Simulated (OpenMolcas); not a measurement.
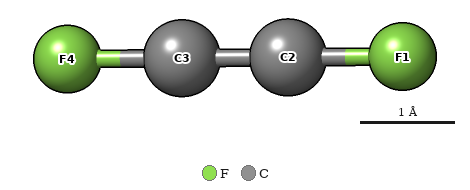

**Figure 1.** The input geometry (ball-and-stick view, seen at a tilt; atoms are numbered from 1 in the order of the input).

## C₂F₂: single-point calculation (part 1 of 3)

C₂F₂, multiplicity 3, computed with CCSD(T)/ANO-S-VDZ, ROHF (OpenMolcas 26.06).

The geometry is that of the parent species in another charge or spin state. The geometry comes from this level: PBE0-D4/def2-TZVP.

The program's output
```
--- Start Module: gateway ---

                                              &GATEWAY

                       available to each process: 1.9 GB of memory, 1 thread

++    Symmetry information:
      ---------------------

                    Character Table for C1

                             E
                    a        1  x, y, xy, Rz, z, xz, Ry, yz, Rx, I
--

++    Basis set information:
      ----------------------

      Basis set label: F.ANO-S...3S2P.

      Electronic valence basis set:
      ------------------
      Associated Effective Charge   9.000000 au
      Associated Actual Charge      9.000000 au
      Nuclear Model: Point charge

      Shell  nPrim  nBasis  Cartesian Spherical Contaminant
         s      10       3        X
         p       6       2        X

      Basis set label: C.ANO-S...3S2P.

      Electronic valence basis set:
      ------------------
      Associated Effective Charge   6.000000 au
      Associated Actual Charge      6.000000 au
      Nuclear Model: Point charge

      Shell  nPrim  nBasis  Cartesian Spherical Contaminant
         s      10       3        X
         p       6       2        X

      Basis set label: F.ANO-S...3S2P.

      Electronic valence basis set:
      ------------------
      Associated Effective Charge   9.000000 au
      Associated Actual Charge      9.000000 au
      Nuclear Model: Point charge

      Shell  nPrim  nBasis  Cartesian Spherical Contaminant
         s      10       3        X
         p       6       2        X
--

++    Molecular structure info:
      -------------------------

                    ************************************************
                    **** Cartesian Coordinates / bohr, angstrom ****
                    ************************************************

     Center  Label                x              y              z                     x              y              z
        1      F1              -0.257759       0.241885       3.501285             -0.136400       0.128000       1.852800
        2      C2              -0.063684       0.057070       1.102088             -0.033700       0.030200       0.583200
        3      C3               0.116029      -0.114139      -1.121363              0.061400      -0.060400      -0.593400
        4      F4               0.310104      -0.298955      -3.520560              0.164100      -0.158200      -1.863000

                    ***************************************
                    *    InterNuclear Distances / bohr    *
                    ***************************************

               1 F1            2 C2            3 C3            4 F4
    1 F1       0.000000
    2 C2       2.414118        0.000000
    3 C3       4.651381        2.237263        0.000000
    4 F4       7.065499        4.651381        2.414118        0.000000

                    *******************************************
                    *    InterNuclear Distances / angstrom    *
                    *******************************************

               1 F1            2 C2            3 C3            4 F4
    1 F1       0.000000
    2 C2       1.277496        0.000000
    3 C3       2.461405        1.183909        0.000000
    4 F4       3.738901        2.461405        1.277496        0.000000

                    **************************************
                    *    Valence Bond Angles / degree    *
                    **************************************
                          Atom centers                 Phi
                      1 F1       2 C2       3 C3       180.00
                      2 C2       3 C3       4 F4       180.00

           ***************************************************************
           *              Valence Dihedral Angles / degree               *
           ***************************************************************
                    Atom centers                       Phi1     Phi2     Theta
           1 F1       2 C2       3 C3       4 F4        180.00   180.00   180.00
--

            Nuclear Potential Energy             95.51099693 au

--- Stop Module: gateway /rc=_RC_ALL_IS_WELL_ ---

--- Start Module: seward ---

                                              &SEWARD

                       available to each process: 1.9 GB of memory, 1 thread

               SEWARD will generate:
                  Multipole Moment integrals up to order  2
                  Kinetic Energy integrals
                  Nuclear Attraction integrals (point charge)
                  One-Electron Hamiltonian integrals
                  Velocity integrals
                  Orbital angular momentum around (  0.0262  -0.0285  -0.0096 )
                  Velocity quadrupole around (  0.0262  -0.0285  -0.0096 )
                  Two-Electron Repulsion integrals

                   Integrals are discarded if absolute value <: 1.00E-14
                   Integral cutoff threshold is set to       <: 1.00E-16

            Nuclear Potential Energy             95.51099693 au

      Basis set specifications :
      Symmetry species         a
      Basis functions           36

--- Stop Module: seward /rc=_RC_ALL_IS_WELL_ ---

--- Start Module: scf ---

                                                &SCF

                       available to each process: 1.9 GB of memory, 1 thread

++    Input section:
      --------------

      Header of the integral files:

      Cartesian coordinates in angstrom:
      -----------------------------------------------------
      No.  Label        X            Y            Z
      -----------------------------------------------------
       1   F1        -0.13640000   0.12800000   1.85280000
       2   C2        -0.03370000   0.03020000   0.58320000
       3   C3         0.06140000  -0.06040000  -0.59340000
       4   F4         0.16410000  -0.15820000  -1.86300000
      -----------------------------------------------------
      Nuclear repulsion energy =   95.51099693
--

++    Orbital specifications:
      -----------------------

      Symmetry species               1
                                     a
      Frozen orbitals                0
      Start temperature = 0.500
      End temperature   = 0.010
      Temperature Factor= 0.460
      Deleted orbitals               0
      Total number of orbitals      36
      Number of basis functions     36
--

      Molecular charge                           0.000

++    Optimization specifications:
      ----------------------------

      SCF Algorithm: Conventional USCF
      D(i)-D(i-1) density differences are used
      Number of density matrices in core                 5
      Maximum number of NDDO SCF iterations            400
      Maximum number of HF SCF iterations              400
      Threshold for SCF energy change             1.00E-09
      Threshold for density matrix                1.00E-04
      Threshold for Fock matrix                   1.50E-04
      Threshold for linear dependence             1.00E-09
      Threshold at which DIIS is turned on        1.50E-01
      Maximum depth in the DIIS procedure                5
      Maximum depth in the BFGS Hessian update          30
      Threshold at which QNR/C2DIIS is turned on  7.50E-02
      Threshold for Norm(delta) (QNR/C2DIIS)      1.00E-03
      All orbitals punched on: UHFORB
--

      Input vectors read from INPORB
      Orbital file label: *Guess orbitals

++ Convergence information
                               UHF SCF        iterations: Energy and convergence statistics

Iter     Tot. SCF        One-elec.       Two-elec.     Energy      Max Dij or  Max Fij      DNorm      TNorm      AccCon     Time
         Energy          Energy          Energy        Change      Delta Norm                                                in Sec.
   1  -268.682518755  -561.849775653   197.656259968   0.00E+00    3.17E-01*   4.46E-01*    1.32E+01   7.44E+01   None         0.
   2  -271.176681956  -562.726752362   196.039073477  -2.49E+00*   5.93E-01*   4.74E-01*    9.34E+00   7.36E+01   EDIIS        0.
   3  -271.636186571  -562.834547648   195.687364148  -4.60E-01*   1.97E-01*   4.25E-01*    7.01E+00   7.43E+01   EDIIS        0.
   4  -273.775293784  -569.782557353   200.496266640  -2.14E+00*   2.94E-01*   2.83E-01*    3.80E+00   7.47E+01   EDIIS        0.
   5  -273.880742747  -564.141272689   194.749533013  -1.05E-01*   1.61E-01*   1.55E-01*    2.96E+00   7.40E+01   EDIIS        0.
   6  -274.117223068  -567.985726617   198.357506620  -2.36E-01*   8.45E-02*   7.03E-02*    1.80E+00   7.45E+01   EDIIS        0.
   7  -274.129571677  -566.434475540   196.793906934  -1.23E-02*   7.66E-02*   5.20E-02*    1.16E+00   7.43E+01   EDIIS        0.
   8  -274.138451694  -567.672890121   198.023441498  -8.88E-03*   2.61E-02*   2.43E-02*    4.02E-01   7.44E+01   EDIIS        0.

       Fermi aufbau procedure completed!
      nOcc(alpha)=   16
      nOcc(beta) =   14

   9  -274.139498639  -567.078476490   197.427980922  -1.05E-03*   2.15E-02*   1.07E-02*    3.73E-01   7.44E+01   c2DIIS       0.
  10  -274.140514436  -567.381776853   197.730265488  -1.02E-03*   1.67E-02*   2.67E-03*    1.95E-01   7.44E+01   QNRc2DIIS    0.
  11  -274.140590592  -567.382400744   197.730813223  -7.62E-05*   3.08E-02*   1.73E-03*    1.21E-01   7.44E+01   QNRc2DIIS    0.
  12  -274.140634896  -567.439017373   197.787385547  -4.43E-05*   3.90E-03*   7.95E-04*    2.08E-01   7.44E+01   QNRc2DIIS    0.
  13  -274.140638607  -567.421539927   197.769904390  -3.71E-06*   1.20E-03*   1.41E-04     2.00E-02   7.44E+01   QNRc2DIIS    0.
  14  -274.140638851  -567.421004026   197.769368247  -2.43E-07*   1.37E-04    1.32E-05     2.08E-03   7.44E+01   QNRc2DIIS    0.
  15  -274.140638853  -567.421065806   197.769430024  -2.46E-09*   3.27E-05    3.08E-06     4.05E-04   7.44E+01   QNRc2DIIS    0.
  16  -274.140638853  -567.421049123   197.769413340  -1.23E-10    7.71E-06    1.18E-06     2.57E-04   7.44E+01   QNRc2DIIS    0.

       Convergence after  16 Iterations
--

 *****************************************************************************************************************************
 *                                             SCF/KS-DFT Program, Final results                                             *
 *                                                       Final Results                                                       *
 *****************************************************************************************************************************

::    Total SCF energy                               -274.1406388533
      One-electron energy                            -567.4210491227
      Two-electron energy                             197.7694133402
      Nuclear repulsion energy                         95.5109969292
      Kinetic energy (interpolated)                   275.8471223826
      Virial theorem                                    0.9938136620
      Total spin, S(S+1)                                2.0104182463
      Total spin, S                                     1.0034687380
      Max non-diagonal density matrix element           0.0000038414
      Max non-diagonal Fock matrix element              0.0000003609

      All orbitals with orbital energies smaller than  E(LUMO)+0.5 are printed

++    Molecular orbitals:
      -------------------

      Title: UHF orbitals (alpha)

      Molecular orbitals for symmetry species 1: a

          Orbital            1         2         3         4         5         6         7         8         9        10
          Energy          -26.3779  -26.3779  -11.4616  -11.4575   -1.7608   -1.7592   -1.2350   -0.9211   -0.8765   -0.8209
          Occ. No.          1.0000    1.0000    1.0000    1.0000    1.0000    1.0000    1.0000    1.0000    1.0000    1.0000

          Orbital           11        12        13        14        15        16        17        18        19        20
          Energy           -0.8035   -0.7791   -0.7680   -0.5474   -0.5168   -0.1722    0.1180    0.1229    0.1449    0.2017
          Occ. No.          1.0000    1.0000    1.0000    1.0000    1.0000    1.0000    0.0000    0.0000    0.0000    0.0000

          Orbital           21        22        23        24        25        26
          Energy            0.2149    0.2523    0.3390    0.4298    0.4478    0.5543
          Occ. No.          0.0000    0.0000    0.0000    0.0000    0.0000    0.0000

--

++    Static properties:
      ------------------

      LoProp Charges per center

                   F1       C2       C3       F4
      Nuclear      9.0000   6.0000   6.0000   9.0000
      Electronic  -9.2332  -5.7668  -5.7668  -9.2332

      Total       -0.2332   0.2332   0.2332  -0.2332
--

      All orbitals with orbital energies smaller than  E(LUMO)+0.5 are printed

++    Molecular orbitals:
      -------------------

      Title: UHF orbitals (beta)

      Molecular orbitals for symmetry species 1: a

          Orbital            1         2         3         4         5         6         7         8         9        10
          Energy          -26.3584  -26.3584  -11.4369  -11.4333   -1.6994   -1.6987   -1.1269   -0.8624   -0.8361   -0.7788
          Occ. No.          1.0000    1.0000    1.0000    1.0000    1.0000    1.0000    1.0000    1.0000    1.0000    1.0000

          Orbital           11        12        13        14        15        16        17        18        19        20
          Energy           -0.7491   -0.7274   -0.7094   -0.4716   -0.0742    0.1428    0.1864    0.2012    0.2244    0.2447
          Occ. No.          1.0000    1.0000    1.0000    1.0000    0.0000    0.0000    0.0000    0.0000    0.0000    0.0000

          Orbital           21        22        23
          Energy            0.2545    0.3543    0.3629
          Occ. No.          0.0000    0.0000    0.0000

--

++    Molecular charges:
      ------------------

      Mulliken charges per centre and basis function type
      ---------------------------------------------------

                            F1                      C2                      C3                      F4
                     alpha        beta       alpha        beta       alpha        beta       alpha        beta
      1s           1.0000      1.0000      0.9997      0.9995      0.9997      0.9995      1.0000      1.0000
      2s           0.9869      0.9721      0.7969      0.3721      0.7969      0.3721      0.9869      0.9721
      2px          0.9806      0.9315      0.5291      0.1632      0.5291      0.1632      0.9806      0.9315
      2pz          0.7886      0.6927      0.3551      0.3582      0.3551      0.3582      0.7886      0.6927
      2py          0.9823      0.9755      0.5284      0.4482      0.5284      0.4482      0.9823      0.9755
      3s          -0.0503     -0.0018     -0.0075      0.0251     -0.0075      0.0251     -0.0503     -0.0018
      3px         -0.0122     -0.0002      0.0011     -0.0042      0.0011     -0.0042     -0.0122     -0.0002
      3pz         -0.0117      0.0049      0.1453      0.0762      0.1453      0.0762     -0.0117      0.0049
      3py         -0.0123     -0.0105      0.0003     -0.0025      0.0003     -0.0025     -0.0123     -0.0105
      Total        4.6517      4.5642      3.3483      2.4358      3.3483      2.4358      4.6517      4.5642
      Total              9.2160                  5.7840                  5.7840                  9.2160

      Charge           -0.2160                  0.2160                  0.2160                 -0.2160

      Total electronic charge=   30.000000

      Total            charge=   -0.000000
--

++    Static properties:
      ------------------

      LoProp Charges per center

                   F1       C2       C3       F4
      Nuclear      9.0000   6.0000   6.0000   9.0000
      Electronic  -9.2332  -5.7668  -5.7668  -9.2332

      Total       -0.2332   0.2332   0.2332  -0.2332
--

++    Natural Bond Order analysis
      ---------------------------
      Based on LoProp computed density
      -------------------------------------------------------------------------------------
      Atom A       Atom B       Bond Order
        C2           C3             0.783
      -------------------------------------------------------------------------------------
      NBO located      1.567 electrons involved in    1 bonds.
      NBO located      0.930 non-bonded electrons on atom F1
      NBO located      0.998 non-bonded electrons on atom F1
      NBO located      0.990 non-bonded electrons on atom F1
      NBO located      0.985 non-bonded electrons on atom F1
      NBO located      0.986 non-bonded electrons on atom C2
      NBO located      0.986 non-bonded electrons on atom C3
      NBO located      0.930 non-bonded electrons on atom F4
      NBO located      0.998 non-bonded electrons on atom F4
      NBO located      0.990 non-bonded electrons on atom F4
      NBO located      0.985 non-bonded electrons on atom F4
      The remaining    3.279 electrons are to be considered as diffuse
--

++    Molecular orbitals:
      -------------------

      Title: Natural orbitals

      Molecular orbitals for symmetry species 1: a

          Orbital            1         2         3         4         5         6         7         8         9        10
          Energy          -26.3655  -26.3594  -11.4520  -11.4425   -1.3204   -0.7692   -1.5069   -0.7585   -0.5161   -1.3524
          Occ. No.          2.0000    2.0000    2.0000    2.0000    2.0000    2.0000    1.9999    1.9999    1.9999    1.9998

          Orbital           11        12        13        14        15        16        17        18        19        20
          Energy           -0.7439   -1.1180   -0.7673   -1.0980   -0.3108    0.0155    0.3691    0.5304    1.3741    0.7553
          Occ. No.          1.9996    1.9995    1.9993    1.9969    1.0000    1.0000    0.0031    0.0007    0.0005    0.0004

          Orbital           21        22        23        24        25        26        27        28        29        30
          Energy            1.4287    0.2997    0.4186    0.5908    0.9129    0.4980    1.9914    1.8386    1.4111    0.4955
          Occ. No.          0.0002    0.0001    0.0001    0.0001    0.0000    0.0000    0.0000    0.0000    0.0000    0.0000

          Orbital           31        32        33        34        35        36
          Energy            0.2996    0.5312    0.6807    0.8988    1.1863    0.9786
          Occ. No.          0.0000    0.0000    0.0000    0.0000    0.0000    0.0000

--

++    Molecular properties:
      ---------------------

      Charge (e):
                      =   -0.0000
      Dipole Moment (debye):
      Origin of the operator (angstrom)=    0.0139   -0.0151   -0.0051
                   X=  1.1030E-13               Y= -1.7761E-14               Z=  4.7351E-14           Total=  1.2134E-13
      Quadrupole Moment (debye*angstrom):
      Origin of the operator (angstrom)=    0.0139   -0.0151   -0.0051
                  XX= -2.0986E+01              XY= -5.2894E-01              XZ=  9.5815E-01              YY= -2.1984E+01
                  YZ= -8.3956E-01              ZZ= -3.2186E+01
      In traceless form (debye*angstrom)
                  XX=  6.0991E+00              XY= -7.9341E-01              XZ=  1.4372E+00              YY=  4.6017E+00
                  YZ= -1.2593E+00              ZZ= -1.0701E+01
--
```

Run time: the OpenMolcas run behind this (4 atoms in its input) needed 5.1 s of wall time on one thread of Arm Neoverse V2. Command: `pymolcas job.input > job.log`. The host was shared with other jobs.
